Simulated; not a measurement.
**Molecular dynamics of GeH$_{3}$O$_{3}$F (part 1 of 2)**

The run: molecular dynamics of GeH$_{3}$O$_{3}$F. Method and program: RKS B3LYP-D4/def2-SVP.

One setting was made poor on purpose. It belongs to a series of runs on one base structure; here: dynamics from the last frame of an earlier run. Figures and captions count atoms from 1; the log counts them from 0 in places.

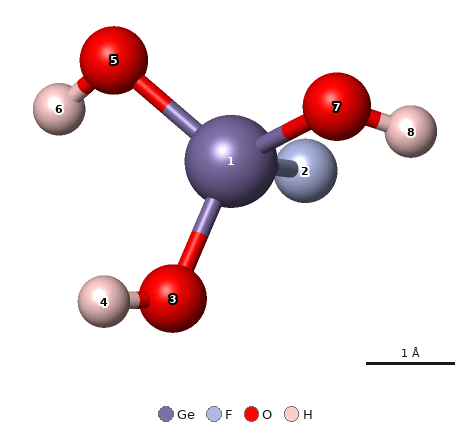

Fig. 1: The starting structure (ball-and-stick view, seen at a tilt; atoms are numbered from 1 in the order of the input). Sticks mark near contacts. Bond lengths as drawn: F–Ge 1.82 Å, Ge–O 1.77 to 1.79 Å and H–O 0.92 to 0.99 Å.

Input file
```yaml
crystal:
  periodic: [false, false, false]
  atoms:
    - { symbol: Ge, position_ang: [-0.1155, -0.178894, -0.087922] }
    - { symbol: F, position_ang: [-0.056413, 0.032677, 1.71539] }
    - { symbol: O, position_ang: [1.484398, -0.563317, -0.769934] }
    - { symbol: H, position_ang: [1.708433, -0.283587, -1.646041] }
    - { symbol: O, position_ang: [-0.659362, 1.415794, -0.70303] }
    - { symbol: H, position_ang: [0.162203, 1.96103, -0.582206] }
    - { symbol: O, position_ang: [-1.303812, -1.463503, -0.372008] }
    - { symbol: H, position_ang: [-1.304628, -2.077657, 0.312934] }
basis:
  gaussian: { orbitals: def2-SVP }
hamiltonian:
  xc: b3lyp
  dispersion: d4
md:
  timestep: 3.0
  n_steps: 40
  ensemble: nvt_langevin
  temperature: 1000.0
  initial_velocities: maxwell_boltzmann
  seed: 211943
  friction: 0.001
```

Launched with:
```bash
dft run input.yaml --threads 4 --pin off --max-ram 5120MiB --backend cpu --events-out ev --progress --plain --runs-dir out
```

What the program printed
```
Engine: dft, aarch64-unknown-linux-gnu
Functional definition: B3LYP
  parameter a0 = 0.2
  parameter ax = 0.72
  parameter ac = 0.81
  exchange = (1 - a0 - ax)*slater_x + ax*b88_x + a0*exact_x
  correlation = (1 - ac)*vwn_rpa_c + ac*lyp_c
1050 factors; integrals over basis functions are off by at most 4.8e-4 eV
mean field evaluation 1: about -65401.4905 eV, gradient 8.9e1 eV
mean field evaluation 2: about -65378.0093 eV, gradient 1.5e2 eV
mean field evaluation 4: about -65414.5401 eV, gradient 7.1e0 eV
mean field evaluation 8: about -65414.6342 eV, gradient 3.0e-1 eV
mean field evaluation 16: about -65414.6344 eV, gradient 5.1e-5 eV
mean field -65414.63436694 eV, -2403.9434733535 hartree, gradient 5.1e-5 eV, S^2 0.000000; 0 other end points of the search recorded, 0 dependent functions left out
the calculation of the forces begins
reference -65414.63456616 eV, -2403.9434806747 hartree; 34, 34 occupied and 69, 69 virtual orbitals, 1050 factors
md step     0: t =     0.00 fs  T =   875.0 K  F+E_penalty+E_count = -65414.87172015 eV  E_kin = 0.904820 eV  (26 SCF iters)
these checks for a lower state are left out or cut short: starts, cluster_reference, orbital_swaps, neighbouring_geometries, increment
1050 factors; integrals over basis functions are off by at most 5.6e-4 eV
mean field -65414.58195681 eV, -2403.9415473167 hartree, gradient 6.0e-6 eV, S^2 0.000000; 0 other end points of the search recorded, 0 dependent functions left out
[... from here on the field's lines of each further geometry are left out, up to the last ...]
md step     1: t =     3.00 fs  T =   861.6 K  F+E_penalty+E_count = -65414.81906017 eV  E_kin = 0.890995 eV  (30 SCF iters, 9 dispersion substeps)
md step     2: t =     6.00 fs  T =   731.0 K  F+E_penalty+E_count = -65413.93840030 eV  E_kin = 0.755930 eV  (32 SCF iters, 9 dispersion substeps)
md step     3: t =     9.00 fs  T =   818.2 K  F+E_penalty+E_count = -65413.59973044 eV  E_kin = 0.846058 eV  (32 SCF iters, 9 dispersion substeps)
md step     4: t =    12.00 fs  T =  3012.0 K  F+E_penalty+E_count = -65413.03075141 eV  E_kin = 3.114618 eV  (33 SCF iters, 9 dispersion substeps)
md step     5: t =    15.00 fs  T = 96655.1 K  F+E_penalty+E_count = -65397.24927356 eV  E_kin = 99.949127 eV  (43 SCF iters, 11 dispersion substeps)
md step     6: t =    18.00 fs  T = 402471.1 K  F+E_penalty+E_count = -65399.08877805 eV  E_kin = 416.187321 eV  (137 SCF iters, 67 dispersion substeps)
md step     7: t =    21.00 fs  T = 399126.4 K  F+E_penalty+E_count = -65398.94554190 eV  E_kin = 412.728593 eV  (87 SCF iters, 97 dispersion substeps)
md step     8: t =    24.00 fs  T = 403844.3 K  F+E_penalty+E_count = -65394.46457057 eV  E_kin = 417.607343 eV  (99 SCF iters, 97 dispersion substeps)
md step     9: t =    27.00 fs  T = 432567.8 K  F+E_penalty+E_count = -65389.84514608 eV  E_kin = 447.309729 eV  (917 SCF iters, 97 dispersion substeps)
md step    10: t =    30.00 fs  T = 428867.0 K  F+E_penalty+E_count = -65388.58590003 eV  E_kin = 443.482790 eV  (428 SCF iters, 111 dispersion substeps)
md step    11: t =    33.00 fs  T = 425850.3 K  F+E_penalty+E_count = -65387.92099915 eV  E_kin = 440.363299 eV  (127 SCF iters, 111 dispersion substeps)
md step    12: t =    36.00 fs  T = 423103.4 K  F+E_penalty+E_count = -65387.75903559 eV  E_kin = 437.522714 eV  (127 SCF iters, 111 dispersion substeps)
md step    13: t =    39.00 fs  T = 421172.2 K  F+E_penalty+E_count = -65387.69009494 eV  E_kin = 435.525764 eV  (143 SCF iters, 111 dispersion substeps)
md step    14: t =    42.00 fs  T = 419186.4 K  F+E_penalty+E_count = -65387.49254465 eV  E_kin = 433.472235 eV  (224 SCF iters, 111 dispersion substeps)
md step    15: t =    45.00 fs  T = 417466.9 K  F+E_penalty+E_count = -65387.23255759 eV  E_kin = 431.694183 eV  (404 SCF iters, 111 dispersion substeps)
md step    16: t =    48.00 fs  T = 414688.8 K  F+E_penalty+E_count = -65386.98732827 eV  E_kin = 428.821411 eV  (404 SCF iters, 111 dispersion substeps)
md step    17: t =    51.00 fs  T = 411970.5 K  F+E_penalty+E_count = -65386.70367403 eV  E_kin = 426.010459 eV  (283 SCF iters, 111 dispersion substeps)
md step    18: t =    54.00 fs  T = 409278.8 K  F+E_penalty+E_count = -65386.41008045 eV  E_kin = 423.227002 eV  (334 SCF iters, 111 dispersion substeps)
md step    19: t =    57.00 fs  T = 406483.4 K  F+E_penalty+E_count = -65386.18473236 eV  E_kin = 420.336358 eV  (285 SCF iters, 111 dispersion substeps)
md step    20: t =    60.00 fs  T = 403422.1 K  F+E_penalty+E_count = -65386.09718663 eV  E_kin = 417.170682 eV  (279 SCF iters, 111 dispersion substeps)
md step    21: t =    63.00 fs  T = 400574.2 K  F+E_penalty+E_count = -65386.15903042 eV  E_kin = 414.225796 eV  (234 SCF iters, 111 dispersion substeps)
md step    22: t =    66.00 fs  T = 398133.5 K  F+E_penalty+E_count = -65386.32850863 eV  E_kin = 411.701883 eV  (265 SCF iters, 111 dispersion substeps)
md step    23: t =    69.00 fs  T = 396285.6 K  F+E_penalty+E_count = -65386.55937303 eV  E_kin = 409.791035 eV  (306 SCF iters, 111 dispersion substeps)
md step    24: t =    72.00 fs  T = 393651.1 K  F+E_penalty+E_count = -65386.82471770 eV  E_kin = 407.066705 eV  (385 SCF iters, 111 dispersion substeps)
md step    25: t =    75.00 fs  T = 391747.5 K  F+E_penalty+E_count = -65387.14678822 eV  E_kin = 405.098274 eV  (523 SCF iters, 111 dispersion substeps)
md step    26: t =    78.00 fs  T = 389566.1 K  F+E_penalty+E_count = -65387.54872336 eV  E_kin = 402.842497 eV  (514 SCF iters, 111 dispersion substeps)
md step    27: t =    81.00 fs  T = 386581.5 K  F+E_penalty+E_count = -65388.01568553 eV  E_kin = 399.756229 eV  (491 SCF iters, 111 dispersion substeps)
md step    28: t =    84.00 fs  T = 385654.2 K  F+E_penalty+E_count = -65388.46855113 eV  E_kin = 398.797342 eV  (357 SCF iters, 111 dispersion substeps)
md step    29: t =    87.00 fs  T = 383681.4 K  F+E_penalty+E_count = -65388.75137271 eV  E_kin = 396.757261 eV  (275 SCF iters, 111 dispersion substeps)
md step    30: t =    90.00 fs  T = 380603.1 K  F+E_penalty+E_count = -65388.76671849 eV  E_kin = 393.574082 eV  (277 SCF iters, 111 dispersion substeps)
md step    31: t =    93.00 fs  T = 378593.0 K  F+E_penalty+E_count = -65388.69096903 eV  E_kin = 391.495491 eV  (355 SCF iters, 111 dispersion substeps)
md step    32: t =    96.00 fs  T = 377418.9 K  F+E_penalty+E_count = -65388.74823958 eV  E_kin = 390.281315 eV  (319 SCF iters, 111 dispersion substeps)
md step    33: t =    99.00 fs  T = 374161.8 K  F+E_penalty+E_count = -65388.77221064 eV  E_kin = 386.913193 eV  (307 SCF iters, 53 dispersion substeps)
md step    34: t =   102.00 fs  T = 372404.5 K  F+E_penalty+E_count = -65388.54026201 eV  E_kin = 385.096039 eV  (312 SCF iters, 53 dispersion substeps)
md step    35: t =   105.00 fs  T = 369369.2 K  F+E_penalty+E_count = -65388.08320179 eV  E_kin = 381.957315 eV  (307 SCF iters, 53 dispersion substeps)
md step    36: t =   108.00 fs  T = 365902.2 K  F+E_penalty+E_count = -65387.53875760 eV  E_kin = 378.372102 eV  (319 SCF iters, 53 dispersion substeps)
md step    37: t =   111.00 fs  T = 363645.2 K  F+E_penalty+E_count = -65387.05339051 eV  E_kin = 376.038204 eV  (321 SCF iters, 53 dispersion substeps)
md step    38: t =   114.00 fs  T = 359618.4 K  F+E_penalty+E_count = -65386.72786215 eV  E_kin = 371.874146 eV  (376 SCF iters, 53 dispersion substeps)
md step    39: t =   117.00 fs  T = 356472.9 K  F+E_penalty+E_count = -65386.54649529 eV  E_kin = 368.621474 eV  (469 SCF iters, 53 dispersion substeps)
the calculation of the forces begins
reference -65386.30411478 eV, -2402.9023557895 hartree; 34, 34 occupied and 69, 69 virtual orbitals, 1028 factors
1028 factors; integrals over basis functions are off by at most 5.3e-4 eV
mean field evaluation 1248: about -65386.3011 eV, gradient 1.8e-1 eV
mean field evaluation 1280: about -65356.4224 eV, gradient 7.9e1 eV
mean field evaluation 1312: about -65386.3032 eV, gradient 2.1e-3 eV
mean field evaluation 1344: about -65386.3032 eV, gradient 1.2e-3 eV
mean field evaluation 1376: about -65370.0365 eV, gradient 2.8e1 eV
mean field evaluation 1408: about -65386.2792 eV, gradient 8.0e-2 eV
mean field evaluation 1440: about -65386.3034 eV, gradient 5.3e-4 eV
mean field evaluation 1472: about -65386.3034 eV, gradient 5.9e-5 eV
mean field -65386.30343858 eV, -2402.9023309396 hartree, gradient 2.6e-10 eV, S^2 0.000000; 11 other end points of the search recorded, 0 dependent functions left out
the calculation of the forces begins
reference -65386.30411478 eV, -2402.9023557895 hartree; 34, 34 occupied and 69, 69 virtual orbitals, 1028 factors
md step    40: t =   120.00 fs  T = 354374.9 K  F+E_penalty+E_count = -65386.42312950 eV  E_kin = 366.452036 eV  (1431 SCF iters, 53 dispersion substeps)
```

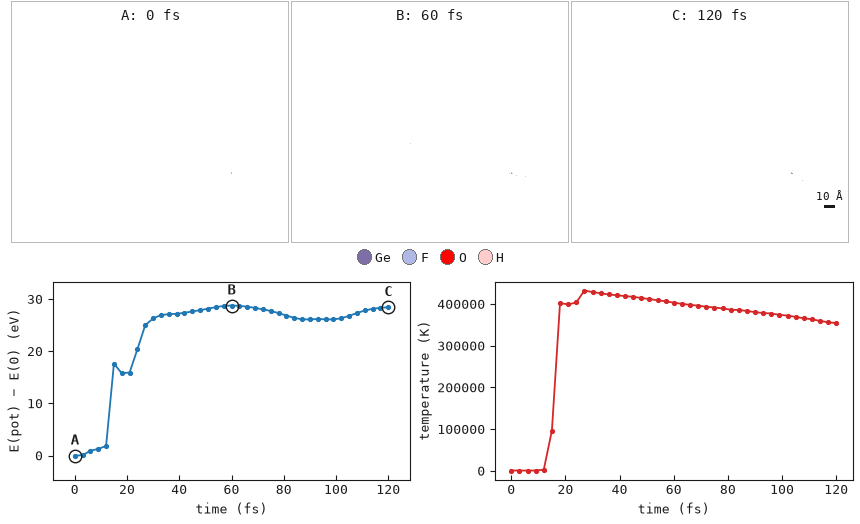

Fig. 2: Frames of the molecular dynamics (ball-and-stick, seen at a tilt) above the curves, on which the letters mark them. The trajectory kept here has 41 frames over 120 fs. The temperature starts at 875 K, ranges from 731 to 432568 K and averages 380089 K over the second half. The potential energy ends 28.449 eV above its first value. After an unweighted best fit of the last frame on the first, the root-mean-square displacement is 96.13 Å, and H4 has moved furthest (242.92 Å).

```
Total energy: -65386.42380570 eV, -2402.9067543495 hartree
Atom 0 at    -0.136709    -0.373577    -0.749336 Å, force     1.614909    -1.847246     1.553521 eV/Å
Atom 1 at     0.509957    -0.134911     0.839176 Å, force     0.160447     0.705794     1.071418 eV/Å
Atom 2 at     0.685228   -10.265294    10.909124 Å, force     0.000020    -0.000221     0.000161 eV/Å
Atom 3 at   -12.443392   177.615373  -206.448959 Å, force     0.000002    -0.000008     0.000016 eV/Å
Atom 4 at     1.935264    -0.965132    -0.784598 Å, force    -3.510925     0.875704    -1.121012 eV/Å
Atom 5 at   -10.105049    59.572725    54.625021 Å, force     0.000002    -0.000016    -0.000031 eV/Å
Atom 6 at    -1.812873    -0.538934    -0.455815 Å, force     1.735415     0.265012    -1.503107 eV/Å
Atom 7 at    -1.548494   -24.501043    23.454445 Å, force     0.000130     0.000981    -0.000965 eV/Å
Dipole moment:    -1.143900    10.328886    -6.558036 e Å
```

Trajectory as extended XYZ (Å, eV, eV/Å), 24 of the 41 frames kept, from step=0 to step=40
```
8
Properties=species:S:1:pos:R:3:forces:R:3 step=0 time_fs=0.0 energy=-65414.87172 temperature=875.0
Ge   -0.1155   -0.1789   -0.0879   -0.3462   0.4761   1.0175
F    -0.0564    0.0327    1.7154    0.3305  -0.4717  -1.9755
O     1.4844   -0.5633   -0.7699   -0.5328  -0.4071   1.8119
H     1.7084   -0.2836   -1.6460   -0.0937   0.4387  -0.9890
O    -0.6594    1.4158   -0.7030    1.3009  -0.3754   0.3368
H     0.1622    1.9610   -0.5822   -1.0588  -0.2065  -0.2484
O    -1.3038   -1.4635   -0.3720    0.4677   2.4876  -2.1399
H    -1.3046   -2.0777    0.3129   -0.0675  -1.9417   2.1867
8
Properties=species:S:1:pos:R:3:forces:R:3 step=2 time_fs=6.0 energy=-65413.93840 temperature=731.0
Ge   -0.1206   -0.1926   -0.0678    1.6052   3.8234  -1.0919
F    -0.0286   -0.0319    1.6621    0.3759  -0.1933  -0.1680
O     1.4726   -0.5806   -0.7974   -1.3646  -2.2404   5.2245
H     1.6133   -0.1802   -1.5818    0.6726   2.3305  -4.4281
O    -0.6632    1.4535   -0.7356    1.8427  -0.6153   1.2923
H     0.0317    2.1099   -0.4071   -1.3149  -1.0501  -0.6158
O    -1.2962   -1.3596   -0.3830   -0.6190  -4.9016   4.0109
H    -1.1097   -2.0687    0.5501   -1.1978   2.8469  -4.2239
8
Properties=species:S:1:pos:R:3:forces:R:3 step=3 time_fs=9.0 energy=-65413.59973 temperature=818.2
Ge   -0.1212   -0.1928   -0.0602    2.0532   4.9767  -2.4082
F    -0.0128   -0.0670    1.6318    0.3651  -0.0435   1.1093
O     1.4615   -0.5997   -0.7852    0.4524   2.8648  -4.3386
H     1.5897    0.0402   -1.8470   -0.8051  -2.8940   4.9860
O    -0.6572    1.4629   -0.7426   -0.8107  -3.6607  -0.1859
H    -0.1272    2.1283   -0.3733    1.3474   1.7441   0.9796
O    -1.2983   -1.3298   -0.3720   -1.8254  -1.8859  -0.3615
H    -1.1289   -1.8976    0.3853   -0.7770  -1.1015   0.2193
8
Properties=species:S:1:pos:R:3:forces:R:3 step=5 time_fs=15.0 energy=-65397.24927 temperature=96655.1
Ge   -0.1148   -0.1749   -0.0556    1.4452   2.8180  -2.4155
F     0.0195   -0.1385    1.5902    0.6122   0.2667   2.9961
O     1.4434   -0.5933   -0.8229    3.5432 -63.9322  76.6778
H     1.4135   -0.2210   -1.2593   -3.6867  64.5301 -76.8468
O    -0.6465    1.4486   -0.7469   -0.9866  -5.5830  -2.0850
H    -0.3679    2.1633   -0.2921    1.6514   3.9760   2.7151
O    -1.3421   -1.2427   -0.4222   -2.4940  -4.2119   1.1400
H    -1.2010   -2.7113    1.1446   -0.0847   2.1363  -2.1817
8
Properties=species:S:1:pos:R:3:forces:R:3 step=7 time_fs=21.0 energy=-65398.94554 temperature=399126.4
Ge   -0.0966   -0.1397   -0.0602    0.7896  -2.4065  -1.1151
F     0.0609   -0.2018    1.6077   -0.3704   1.1529   2.6837
O     1.4596   -1.2630   -0.0441   -2.1574   1.4471  -1.4344
H     0.5823   10.4049  -13.5791   -0.0003  -0.0023   0.0025
O    -0.6286    1.3995   -0.7426    0.7353   1.0654   0.8243
H    -0.5433    2.1856   -0.1392    0.0523  -0.9743  -0.6700
O    -1.4371   -1.1674   -0.5265    0.9408  -0.3290  -0.2492
H    -1.1806   -4.0780    2.5450    0.0100   0.0467  -0.0419
```

The B3LYP-D4/def2-SVP dynamics run behind this (8 atoms in its input) took 4.9 min of wall time on 4 threads of Arm Neoverse V2, with a peak memory of 0.29 GiB. The host was shared, so the time is rough. The program was a development build.
